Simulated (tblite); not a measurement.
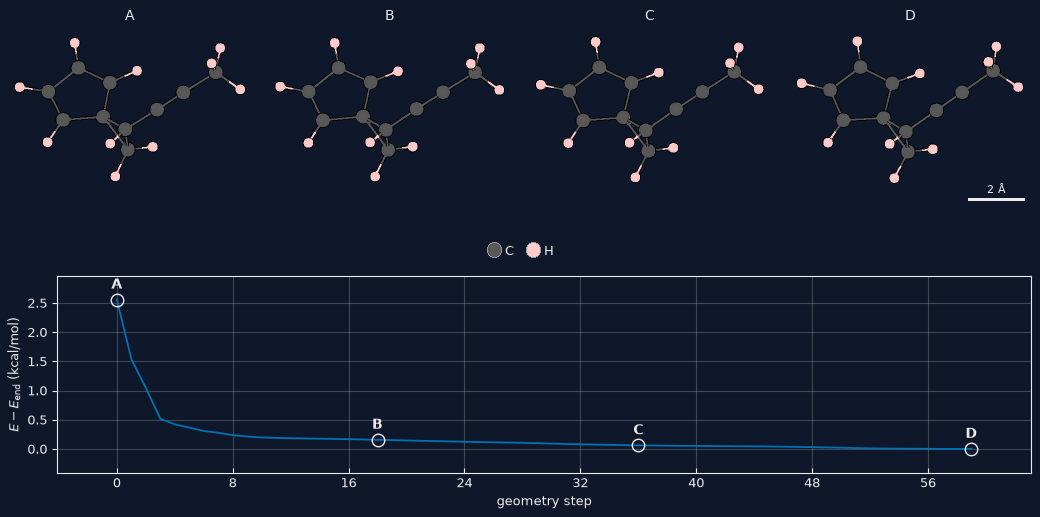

Frames of a relaxation of C10H10, marked on the history of the run. Style: ball-and-stick. Shown at a tilt.

All numbers below come from GFN2-xTB geometry optimisation, gas phase (tblite). 

Question: What happens along the run?

Answer: The largest move after the best rigid fit is that of an H atom, 0.20 Å. Largest moves by element: H 0.20 Å, C 0.13 Å. Some distances before and after: C–C 1.498 → 1.539 Å, C–C 1.519 → 1.488 Å, C–C 1.468 → 1.446 Å, C–C 1.496 → 1.514 Å. Bond angles that change, for instance: C–C–C 122.2° → 118.9°, C–C–H 125.0° → 128.2°, C–C–C 101.8° → 104.8°. The energy falls by 2.56 kcal/mol in 59 geometry steps. From step 0 to 18: H atoms move most (0.04 Å), energy −2.40 kcal/mol. From step 18 to 36: an H atom moves most (0.10 Å), energy −0.09 kcal/mol. From step 36 to 59: an H atom moves most (0.09 Å), energy −0.06 kcal/mol.

```json
{"step": "0", "E − E(0), kcal/mol": "0.00"}
{"step": "1", "E − E(0), kcal/mol": "-1.02"}
{"step": "2", "E − E(0), kcal/mol": "-1.51"}
{"step": "3", "E − E(0), kcal/mol": "-2.04"}
{"step": "4", "E − E(0), kcal/mol": "-2.14"}
{"step": "5", "E − E(0), kcal/mol": "-2.19"}
{"step": "6", "E − E(0), kcal/mol": "-2.25"}
{"step": "7", "E − E(0), kcal/mol": "-2.28"}
{"step": "8", "E − E(0), kcal/mol": "-2.32"}
{"step": "9", "E − E(0), kcal/mol": "-2.35"}
{"step": "10", "E − E(0), kcal/mol": "-2.36"}
{"step": "13", "E − E(0), kcal/mol": "-2.38"}
{"step": "15", "E − E(0), kcal/mol": "-2.39"}
{"step": "18", "E − E(0), kcal/mol": "-2.40"}
{"step": "20", "E − E(0), kcal/mol": "-2.41"}
{"step": "23", "E − E(0), kcal/mol": "-2.43"}
{"step": "25", "E − E(0), kcal/mol": "-2.44"}
{"step": "28", "E − E(0), kcal/mol": "-2.45"}
{"step": "31", "E − E(0), kcal/mol": "-2.47"}
{"step": "33", "E − E(0), kcal/mol": "-2.48"}
{"step": "36", "E − E(0), kcal/mol": "-2.50"}
{"step": "38", "E − E(0), kcal/mol": "-2.50"}
{"step": "41", "E − E(0), kcal/mol": "-2.51"}
{"step": "44", "E − E(0), kcal/mol": "-2.51"}
{"step": "46", "E − E(0), kcal/mol": "-2.52"}
{"step": "49", "E − E(0), kcal/mol": "-2.53"}
{"step": "51", "E − E(0), kcal/mol": "-2.54"}
{"step": "54", "E − E(0), kcal/mol": "-2.55"}
{"step": "56", "E − E(0), kcal/mol": "-2.56"}
{"step": "59", "E − E(0), kcal/mol": "-2.56"}
```

Timing: the GFN2-xTB geometry optimisation behind this (20 atoms in its input) took 0.68 s of wall time on one thread of Arm Neoverse N1, with a peak memory of 0.18 GiB. The host was shared with other jobs.
